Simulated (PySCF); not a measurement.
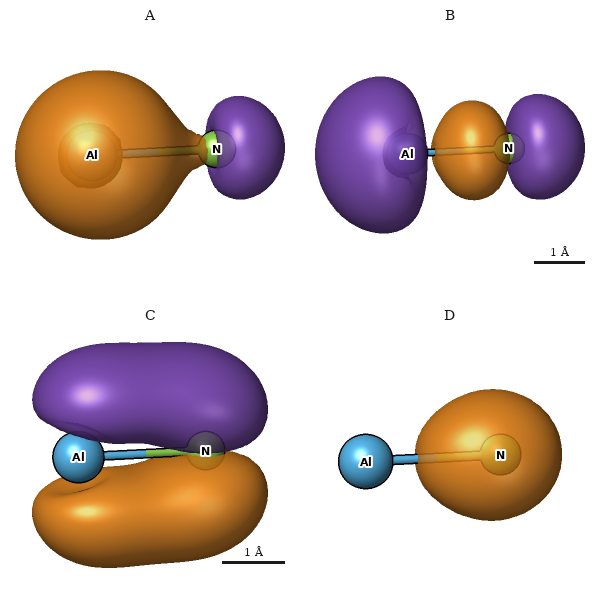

The picture shows: AlN (charge +1, quartet). Four frontier β-spin orbitals, each drawn at the value that holds 80 % of its norm (orange and purple are the two phases), in no order; of a degenerate pair one member is drawn.

All numbers below come from PBE0/aug-cc-pVDZ(-PP), non-relativistic Hamiltonian with scalar-relativistic core potentials where named, at a bond length of 2.130 Å (PySCF 2.14.0).

Question: Name the orbitals and rank them from lowest to highest energy.

Answer: Orbital D: σ, occupied in this spin, −24.66 eV; mainly on N (95 %).
Orbital A: σ, occupied in this spin, −15.40 eV; mainly on Al (80 %).
Orbital B: σ, empty in this spin, −10.32 eV; shared between the atoms (Al 50 %, N 50 %).
Orbital C: π, empty in this spin, −9.68 eV; bonding, with no node between the atoms.
